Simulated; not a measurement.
**The Zr2C(OH)2 MXene monolayer between two gates**

Wanted: Fermi level and gate voltage of the Zr2C(OH)2 MXene monolayer as it is charged.

Program: an electronic-structure code. Level of theory: plane-wave DFT, LDA, built-in PAW. Results are calculated unless marked as measured.

## Step 1: Starting point

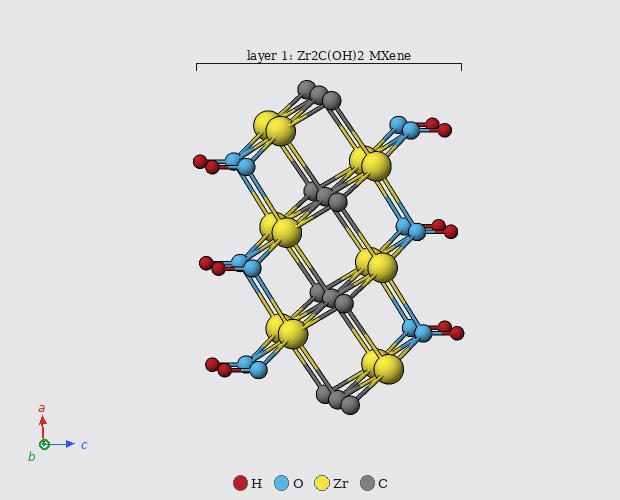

The starting structure, seen from the side, with the c axis across the page (hydrogen red, oxygen blue, zirconium yellow, carbon grey). 3×2×1 cells are drawn. Some periodic images of atoms are drawn too.

The cell holds 7 atoms: 2 H, 2 O, 2 Zr and 1 C. Its edges and angles: a = 3.289 Å, b = 3.289 Å, c = 44.813 Å, α = 90.0°, β = 90.0°, γ = 120.0°. Vacuum lies along c.

## Step 2: Relaxation

The starting cell is a guess, so the in-plane lattice and the atoms are relaxed first, with the slab cut off from its images along the normal.

The input, input.yaml:

```yaml
crystal:
  lattice:
    - [3.289, 0.0, 0.0]
    - [-1.6445, 2.848357553, 0.0]
    - [0.0, 0.0, 44.8129467943]
  atoms:
    - { symbol: H, position: [0.3333333333, 0.6666666667, 0.4228688662] }
    - { symbol: O, position: [0.3333333333, 0.6666666667, 0.4447375463] }
    - { symbol: Zr, position: [0.6666666667, 0.3333333333, 0.4710406955] }
    - { symbol: C, position: [0.0, 0.0, 0.5] }
    - { symbol: Zr, position: [0.3333333333, 0.6666666667, 0.5289593045] }
    - { symbol: O, position: [0.6666666667, 0.3333333333, 0.5552624537] }
    - { symbol: H, position: [0.6666666667, 0.3333333333, 0.5771311338] }
  periodic: [true, true, false]
kpoints:
  mp_grid: { grid: [12, 12, 1] }
hamiltonian:
  xc: lda
scf:
  occupations: { method: fermi_dirac, width: 0.05 }
  convergence: { dr2_threshold: 1.0e-09 }
relax:
  f_tol: 0.004
  max_steps: 90
  cell: {}
output:
  write_potential: true
  write_density: true
  volumetric_format: npy
```

Started as:

```sh
dft run input.yaml --threads 4 --pin off --max-ram 12288MiB --backend cpu --events-out ev --progress --plain --runs-dir out
```

Numbers of over 12 decimals in the logs are rounded to 6 here.

Log:

```text
Warning: relax.cell: scf.convergence.dr2_threshold = 1e-9 eV is looser than the 2.44714371352e-10 eV advised for a relaxation that steers and ends on the stress (1e-10 eV for each atom of the cell: 7, times the square of relax.cell.stress_2d_tol = 0.05 N/m over 16.9 Å (the atoms' height at the walk's start and 5 Å past either face), 2.956e-2 GPa, over a crystal's default 0.05). What an SCF threshold leaves in a stress goes as its square root, and in the free energy as the threshold itself, and one threshold admits the most on a small cell: [figures from the program's tests cut] Set scf.convergence.dr2_threshold to 2.44714371352e-10 eV or tighter. [rest of the remark cut]
Engine: dft, aarch64-unknown-linux-gnu
Pseudopotentials: kind: paw
Pseudopotential: H, paw, valence charge 1, recommended cutoff 420 eV (normal), H.paw
Pseudopotential: O, paw, valence charge 6, recommended cutoff 420 eV (normal), O.paw
Pseudopotential: Zr, paw, valence charge 12, recommended cutoff 420 eV (normal), Zr.paw
Pseudopotential: C, paw, valence charge 4, recommended cutoff 420 eV (normal), C.paw
Functional definition: SPW92
  exchange = slater_x
  correlation = pw_c
Crystal: 7 atoms, lattice volume = 419.819 Å³
Basis set: ecut = 420 eV, 8369 PW (Γ)
Bands: 28, of which v1, the nominal top of the filled ones, is band 21 counted from 1 (20 counted from 0)
Symmetry: 12 space group operations
Space group: P-3m1 (ITA 164), of the structure as read, at distance tolerance 7.5e-5 Å
k-points: 19 of 144
Non-local potential: H, projectors of the file, l = 0: 2, l = 1: 1
Non-local potential: O, projectors of the file, l = 0: 2, l = 1: 2, l = 2: 1
Non-local potential: Zr, projectors of the file, l = 0: 3, l = 1: 2, l = 2: 2, l = 3: 2
Non-local potential: C, projectors of the file, l = 0: 2, l = 1: 2, l = 2: 1
PAW form: soft (Blöchl's): semilocal exchange-correlation on the pseudo side does not see the compensation charge
PAW frozen core: O, regenerated for the run's functional, and the local potential with it (the file was generated under x = pbe(κ = 0.804, μ = 0.219515), c = pbe(β = 0.066725))
PAW frozen core: Zr, regenerated for the run's functional, and the local potential with it (the file was generated under x = pbe(κ = 0.804, μ = 0.219515), c = pbe(β = 0.066725))
PAW frozen core: C, regenerated for the run's functional, and the local potential with it (the file was generated under x = pbe(κ = 0.804, μ = 0.219515), c = pbe(β = 0.066725))
PAW one-centre angular grid: H, 110 points (default); XC on 64 Gauss nodes
PAW one-centre angular grid: O, 110 points (default); XC on 64 Gauss nodes
PAW one-centre angular grid: Zr, 590 points (default); XC on 64 Gauss nodes
PAW one-centre angular grid: C, 110 points (default); XC on 64 Gauss nodes
Initial density: superposition of atomic densities (neutral atoms: chi_scale 0, normalization atom), corrected by the library's trained network
Initial wavefunctions: pseudopotential atomic-orbital guess
Functional: x = slater, c = lda
SCF iter   1: F=—  HF=-9544.832762 eV  |F-HF|=—  |Δ(HF+E_count)|=         —  Δρ=4.67e-3  dr2=3.49e-1  ethr=1.77e-3  ⟨swp⟩=12.2  Hψ=3863  notcnv=0  defer=1
preconditioner: auto → LDOS  [metal: Δε(μ)=0.054 eV  Ē_g=8.344 eV  σ=0.050 eV  W_gap=0.26  n_scr=26 (ndim 8)  ℏωp=8.5 eV  f_vac=0.785  D(μ)=1.54/eV (n_scr^D=10)  β→1.0]
SCF iter   2: F=—  HF=-9544.801295 eV  |F-HF|=—  |Δ(HF+E_count)|=   3.15e-2  Δρ=3.14e-3  dr2=4.51e-2  ethr=8.32e-4  ⟨swp⟩=3.4  Hψ=1062  notcnv=0  defer=21
SCF iter   3: F=—  HF=-9544.798249 eV  |F-HF|=—  |Δ(HF+E_count)|=   3.05e-3  Δρ=2.06e-3  dr2=3.56e-2  ethr=1.07e-4  ⟨swp⟩=3.7  Hψ=1207  notcnv=0  defer=21
SCF iter   4: F=—  HF=-9544.793138 eV  |F-HF|=—  |Δ(HF+E_count)|=   5.11e-3  Δρ=5.30e-4  dr2=2.42e-3  ethr=8.46e-5  ⟨swp⟩=2.7  Hψ=894  notcnv=0  defer=22
SCF iter   5: F=—  HF=-9544.792915 eV  |F-HF|=—  |Δ(HF+E_count)|=   2.23e-4  Δρ=2.73e-4  dr2=7.80e-4  ethr=5.76e-6  ⟨swp⟩=2.9  Hψ=1101  notcnv=0  defer=20
SCF iter   6: F=—  HF=-9544.792907 eV  |F-HF|=—  |Δ(HF+E_count)|=   7.95e-6  Δρ=1.29e-4  dr2=2.20e-4  ethr=1.86e-6  ⟨swp⟩=2.7  Hψ=871  notcnv=0  defer=20
SCF iter   7: F=—  HF=-9544.792887 eV  |F-HF|=—  |Δ(HF+E_count)|=   1.97e-5  Δρ=4.17e-5  dr2=1.95e-5  ethr=5.23e-7  ⟨swp⟩=3.4  Hψ=1003  notcnv=0  defer=20
SCF iter   8: F=—  HF=-9544.792897 eV  |F-HF|=—  |Δ(HF+E_count)|=   9.87e-6  Δρ=1.27e-5  dr2=3.32e-6  ethr=4.64e-8  ⟨swp⟩=3.3  Hψ=1041  notcnv=0  defer=20
SCF iter   9: F=—  HF=-9544.792713 eV  |F-HF|=—  |Δ(HF+E_count)|=   1.84e-4  Δρ=2.73e-6  dr2=7.66e-8  ethr=7.90e-9  ⟨swp⟩=2.4  Hψ=681  notcnv=0  defer=20
SCF iter  10: F=—  HF=-9544.792713 eV  |F-HF|=—  |Δ(HF+E_count)|=   7.80e-8  Δρ=1.25e-6  dr2=9.53e-9  ethr=1.82e-10  ⟨swp⟩=3.5  Hψ=1189  notcnv=0  defer=20
SCF iter  11: F=-9544.792713 eV  HF=-9544.792713 eV  |F-HF|=1.26e-10  |Δ(HF+E_count)|=  7.59e-10  Δρ=2.72e-7  dr2=3.22e-10  ethr=2.38e-12  ⟨swp⟩=10.1  Hψ=4555  notcnv=0
SCF 1 converged in 11 iterations: F = -9544.792713 eV  dr2 = 3.22e-10
  greatest PAW one-centre occupation: 0.997 electrons in one spin orbital (limit 2), on the Zr atom at site 4 (counted from 0), in its partial waves of l = 0
relax step   1: F+E_penalty+E_count = -9544.79271276 eV  Δ(F+E_penalty+E_count) = +0.000e0 eV  max|allowed force component| = 2.512e0 eV/Å  Δτ_max = 0.0000 Å  P = -1.996 N/m  Ω = 419.819 Å³  fix = [c, alpha, beta]  reactions: c -0.000 N/m  (11 SCF iters, accepted)
Crystal: 7 atoms, lattice volume = 411.158 Å³
Basis set: ecut = 420 eV, 8189 PW (Γ)
Initial density: handed on by an earlier stage of this run
Initial wavefunctions: those handed on with the density
iter 1 solved again at ethr=2.60e-3 eV; its pass at ethr=3.10e-3 eV (dr2=1.09e0 eV) is discarded
SCF iter   1: F=—  HF=-9545.020949 eV  |F-HF|=—  |Δ(HF+E_count)|=         —  Δρ=1.01e-2  dr2=1.14e0  ethr=2.60e-3  ⟨swp⟩=1.9  Hψ=4030  notcnv=0
preconditioner: auto → LDOS  [metal: Δε(μ)=0.240 eV  Ē_g=8.667 eV  σ=0.050 eV  W_gap=0.50  n_scr=26 (ndim 8)  ℏωp=8.6 eV  f_vac=0.782  D(μ)=0.61/eV (n_scr^D=6)  β→1.0]
SCF iter   2: F=—  HF=-9547.352465 eV  |F-HF|=—  |Δ(HF+E_count)|=    2.33e0  Δρ=2.41e-2  dr2=4.83e1  ethr=2.60e-3  ⟨swp⟩=7.1  Hψ=2198  notcnv=0  defer=27  recentre
SCF iter   3: F=—  HF=-9544.869665 eV  |F-HF|=—  |Δ(HF+E_count)|=    2.48e0  Δρ=5.22e-3  dr2=5.12e-1  ethr=2.60e-3  ⟨swp⟩=5.7  Hψ=1538  notcnv=0  defer=19
SCF iter   4: F=—  HF=-9544.791831 eV  |F-HF|=—  |Δ(HF+E_count)|=   7.78e-2  Δρ=1.79e-3  dr2=9.42e-2  ethr=1.22e-3  ⟨swp⟩=3.7  Hψ=1008  notcnv=0  defer=24
[...]
SCF iter  13: F=—  HF=-9545.054571 eV  |F-HF|=—  |Δ(HF+E_count)|=  7.28e-12  Δρ=2.86e-7  dr2=2.65e-9  ethr=5.25e-11  ⟨swp⟩=2.8  Hψ=892  notcnv=0  defer=21
SCF iter  14: F=-9545.054571 eV  HF=-9545.054571 eV  |F-HF|=5.06e-10  |Δ(HF+E_count)|=  1.71e-10  Δρ=2.12e-7  dr2=4.73e-10  ethr=2.38e-12  ⟨swp⟩=11.2  Hψ=3814  notcnv=0
SCF 3 converged in 14 iterations: F = -9545.054571 eV  dr2 = 4.73e-10
relax step   3: F+E_penalty+E_count = -9545.05457091 eV  Δ(F+E_penalty+E_count) = -2.619e-1 eV  max|allowed force component| = 2.062e-1 eV/Å  Δτ_max = 0.0830 Å  P = -0.626 N/m  Ω = 410.696 Å³  energy of the carried Pulay correction = +6.449e-3 eV  fix = [c, alpha, beta]  reactions: c -0.000 N/m  (14 SCF iters, accepted)
[...]
relax step   4: F+E_penalty+E_count = -9545.05706025 eV  Δ(F+E_penalty+E_count) = -2.489e-3 eV  max|allowed force component| = 2.311e-2 eV/Å  Δτ_max = 0.0080 Å  P = -0.050 N/m  Ω = 409.939 Å³  energy of the carried Pulay correction = +6.991e-3 eV  fix = [c, alpha, beta]  reactions: c -0.000 N/m  (9 SCF iters, accepted)
[...]
relax step   5: F+E_penalty+E_count = -9545.05715339 eV  Δ(F+E_penalty+E_count) = -9.313e-5 eV  max|allowed force component| = 1.567e-3 eV/Å  Δτ_max = 0.0005 Å  P = -0.013 N/m  Ω = 409.834 Å³  energy of the carried Pulay correction = +7.066e-3 eV  fix = [c, alpha, beta]  reactions: c -0.000 N/m  (6 SCF iters, accepted)
[...]
relax step   6: F+E_penalty+E_count = -9545.05077378 eV  Δ(F+E_penalty+E_count) = +6.380e-3 eV  max|allowed force component| = 2.610e-3 eV/Å  Δτ_max = 0.0000 Å  P = -0.121 N/m  Ω = 409.834 Å³  fix = [c, alpha, beta]  reactions: c -0.000 N/m  stress off target by 1.21e-1 N/m on what of the cell is left free  SCF on the basis re-selected at this cell (its energy is not comparable with the rows above)  (5 SCF iters)
[...]
relax step   7: F+E_penalty+E_count = -9545.05112576 eV  Δ(F+E_penalty+E_count) = -3.520e-4 eV  max|allowed force component| = 8.683e-3 eV/Å  Δτ_max = 0.0017 Å  P = -0.023 N/m  Ω = 409.404 Å³  energy of the carried Pulay correction = +3.160e-4 eV  fix = [c, alpha, beta]  reactions: c -0.000 N/m  (7 SCF iters, accepted)
[...]
relax step   8: F+E_penalty+E_count = -9545.05115942 eV  Δ(F+E_penalty+E_count) = -3.367e-5 eV  max|allowed force component| = 7.763e-4 eV/Å  Δτ_max = 0.0004 Å  P = +0.001 N/m  Ω = 409.362 Å³  energy of the carried Pulay correction = +3.469e-4 eV  fix = [c, alpha, beta]  reactions: c +0.000 N/m  (6 SCF iters, accepted)
iter 1 solved again at ethr=1.58e-7 eV; its pass at ethr=3.10e-3 eV (dr2=6.64e-5 eV) is discarded
SCF iter   1: F=—  HF=-9545.050977 eV  |F-HF|=—  |Δ(HF+E_count)|=         —  Δρ=4.87e-6  dr2=1.65e-8  ethr=1.58e-7  ⟨swp⟩=6.3  Hψ=6268  notcnv=0
eigensolver tolerance schedule: the retry pair's looser diagonalisation over-reported the residual by 4028.93 of it (diagonalisation noise at 0.26 of the residual, at the tolerance the schedule requests for it); recorded, not acted on — ethr = c·dr2/N_el stays at c = 1.0e-1
SCF iter   2: F=—  HF=-9545.050789 eV  |F-HF|=—  |Δ(HF+E_count)|=   1.88e-4  Δρ=2.18e-6  dr2=1.34e-8  ethr=3.93e-11  ⟨swp⟩=5.5  Hψ=1987  notcnv=0
SCF iter   3: F=—  HF=-9545.050789 eV  |F-HF|=—  |Δ(HF+E_count)|=   2.90e-9  Δρ=4.42e-7  dr2=1.32e-9  ethr=3.20e-11  ⟨swp⟩=2.5  Hψ=827  notcnv=0
SCF iter   4: F=-9545.050789 eV  HF=-9545.050789 eV  |F-HF|=4.55e-11  |Δ(HF+E_count)|=  5.46e-12  Δρ=7.84e-8  dr2=1.23e-10  ethr=2.38e-12  ⟨swp⟩=18.9  Hψ=4698  notcnv=0
SCF 9 converged in 4 iterations: F = -9545.050789 eV  dr2 = 1.23e-10
relax step   9: F+E_penalty+E_count = -9545.05078924 eV  Δ(F+E_penalty+E_count) = +3.702e-4 eV  max|allowed force component| = 6.979e-4 eV/Å  Δτ_max = 0.0000 Å  P = -0.002 N/m  Ω = 409.362 Å³  fix = [c, alpha, beta]  reactions: c -0.000 N/m  stress off target by 2.43e-3 N/m on what of the cell is left free  SCF on the basis re-selected at this cell (its energy is not comparable with the rows above)  (4 SCF iters)
basis re-selected at this cell: Δ(F+E_penalty+E_count) = +3.702e-4 eV, ΔP = -0.004 N/m vs the last step (what re-selecting the basis moved, of the pressure what is left beyond the Pulay correction that the steps carried, after the strain that the cell walked since its last selection, with what the two solves' SCF thresholds leave and, on support functions, any second-order correction that the steps lacked; it is no m [...]
WARN: The output density's exchange-correlation potential varies sharply where the density is thin. Do not read a vacuum level from v_tot or v_xc, or from such a field of the output density. On a cell that repeats whose density bears no net charge and no dipole along the vacuum's axis use v_es (v_loc + v_h of the components); under efield.dipole_correction with no amplitude use v_es + v_field, which holds any externa [...]
SCF converged after 4 iterations
Free energy (F): -9545.050789 eV
Harris-Foulkes:  -9545.050789 eV  (|F-HF|=4.55e-11)
Internal energy: -9545.029303 eV  (E = F + TS)
E sigma→0 (E₀):  -9545.040046 eV
Entropy (-TS):   -0.021486 eV (-3.069 meV/atom)
Fermi energy:    -2.495235 eV
--- Per-component energies (eV) ---
  E_band       = -847.337427
  E_kinetic    = 1141.144497
  E_local      = -159889.640958  (includes V_loc(G=0)·N_el)
  E_nonlocal   = 296.602391
  E_hartree    = 79253.821661
  E_xc         = -534.387777
  E_vxc        = -654.096613  (∫ρ·V_xc dr)
  E_paw        = -6085.235306  (= ΣΔE_a)
  E_vpaw       = -248.997038  (= ΣTr[D̂ρ^β])
  E_aug_tail   = 0.002808  (compensation charges beyond the density's cutoff)
  E_ewald      = 76271.665903
  E_core_change = 0.997477  (= ΣΔE_core)
  E_smearing   = -0.021486  (= −TS)
  E_closure    = -0.000000  (closes the sum)
  Σ components = -9545.050789   (vs F -9545.050789, Δ=0.00e0)
--- Forces (eV/Å), atoms counted from 1 ---
  atom   1  H      0.00000000     0.00000000     0.00035540
  atom   2  O      0.00000000     0.00000000    -0.00069788
  atom   3  Zr     0.00000000     0.00000000     0.00017736
  atom   4  C     -0.00000000     0.00000000     0.00000000
  atom   5  Zr    -0.00000000    -0.00000000    -0.00017736
  atom   6  O     -0.00000000    -0.00000000     0.00069788
  atom   7  H     -0.00000000    -0.00000000    -0.00035540
  max |Σ_I F_I| component: 4.63e-18 eV/Å
--- 2D stress c σ (N/m, compression-positive) ---
       -0.002431      -0.000000       0.000000
        0.000000      -0.002431      -0.000000
        0.000000      -0.000000      -0.000000
  P = ½ c Tr σ = -0.0024 N/m
--- Band table (eV; the first three rows and the last of 19) ---
  k-point 0: bands = [... 17 lower, -7.0475, -5.1580, -5.1580, -2.7663, -2.6204, -2.3284, -2.1816, -2.1816, ... 3 higher]
  k-point 1: bands = [... 17 lower, -6.8753, -5.4582, -5.2196, -2.6568, -2.5447, -2.4997, -2.1082, -2.0107, ... 3 higher]
  k-point 2: bands = [... 17 lower, -6.5733, -6.0350, -5.3292, -3.1411, -2.3066, -2.2878, -1.6439, -1.5433, ... 3 higher]
  k-point 18: bands = [... 17 lower, -6.4685, -6.4685, -5.8393, -1.6533, -1.1533, -1.1533, 0.4833, 0.4833, ... 3 higher]
  the weakly bound empty levels are not read free of the cell's end (no_gap_told)
--- Relaxed structure (7 steps of the walk, 6 accepted, 2 SCFs on fresh bases) ---
  F+E_penalty+E_count = -9545.05078924 eV   max|allowed force component| = 6.979e-4 eV/Å   (the final SCF, on the basis selected at the relaxed cell)
  cell:  # Å, volume = 409.3619 Å³
    - [3.247780, 0.0, 0]
    - [-1.623890, 2.812660, 0]
    - [0, 0, 44.8129467943]
  atoms:
    - { symbol: H, position: [0.333333, 0.666667, 0.421070] }
    - { symbol: O, position: [0.333333, 0.666667, 0.442903] }
    - { symbol: Zr, position: [0.666667, 0.333333, 0.472279] }
    - { symbol: C, position: [0, 0, 0.500000] }
    - { symbol: Zr, position: [0.333333, 0.666667, 0.527721] }
    - { symbol: O, position: [0.666667, 0.333333, 0.557097] }
    - { symbol: H, position: [0.666667, 0.333333, 0.578930] }
```

Run time: 41 s. Hardware: 4 threads of Arm Neoverse V1, shared host; peak memory 0.82 GiB.

Relaxation path:

```
step  energy less that of the first step (eV)  largest force component (eV/Å)  volume (Å³)
   1                                   0.0000                          2.5118       419.82
   2                                   0.0175                          2.8949       411.16
   3                                  -0.2619                          0.2062       410.70
   4                                  -0.2643                          0.0231       409.94
   5                                  -0.2644                          0.0016       409.83
  6*                                  -0.2581                          0.0026       409.83
   7                                  -0.2584                          0.0087       409.40
   8                                  -0.2584                          0.0008       409.36
  9*                                  -0.2581                          0.0007       409.36
```

Relaxation steps marked * repeat the geometry before them on a plane-wave basis chosen anew for their cell, so energy and pressure can jump there. Relaxation step 2 was tried and not accepted.

The run keeps the 12 symmetry operations that it works with, so distortions that break them were not tested.

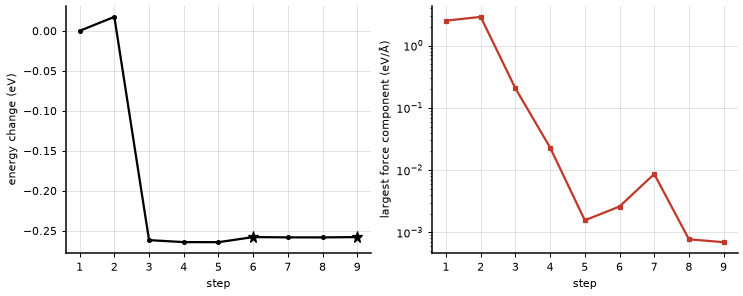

Energy and largest force along the relaxation. Stars mark steps on a basis chosen anew.

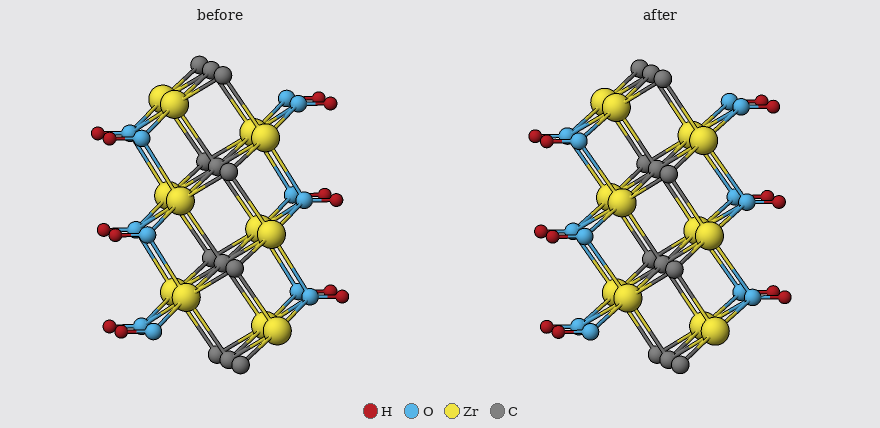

Before and after, at one scale.

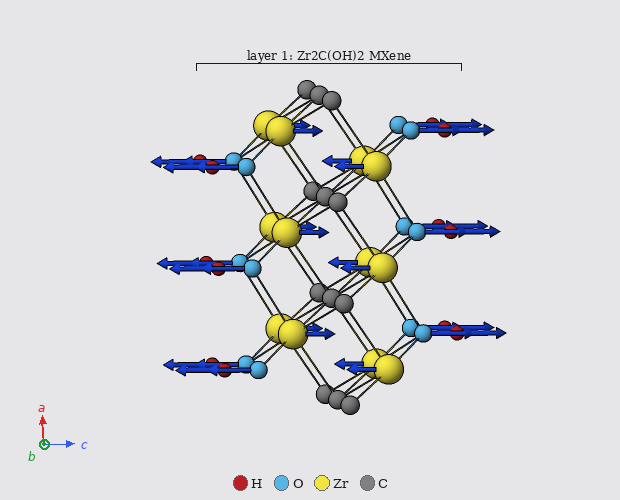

Displacements in the relaxation, exaggerated, measured against the changing cell; the longest in the cell stands for 0.08 Å. 3×2×1 cells are drawn. Some periodic images of atoms are drawn too.

```
cell as run  before  after  change
      a (Å)   3.289  3.248  -1.3 %
      b (Å)   3.289  3.248  -1.3 %
```

The atoms that moved most (Å, along periodic axes as changes of fractional coordinates times the final cell, across vacuum about the mean position):

```
atom     dx     dy      dz  length
  O2  0.000  0.000  -0.082   0.082
  O6  0.000  0.000   0.082   0.082
  H1  0.000  0.000  -0.081   0.081
  H7  0.000  0.000   0.081   0.081
 Zr5  0.000  0.000  -0.056   0.056
 Zr3  0.000  0.000   0.056   0.056
```

This step gave:

| Item | Value |
| --- | --- |
| energy at zero smearing | -9545.0400 eV |

The lattice constant a goes from 3.289 to 3.248 Å.

(Part 1 of 3 ends here.)

[Logs are printed without paths, hosts, clocks, repeated set-up lines and the standing remarks that a program may print on its own settings, such as how far it seeks lower states.]

[Hosts, paths, dates, database ids (printed as entryN), source tags and the programs' standing remarks are cut or masked in the printed files.]

[Maps of the electrostatic potential energy from the program leave out the sawtooth potential of an applied field or a dipole correction, so their vacuum need not be flat; planar profiles and work functions include it.]
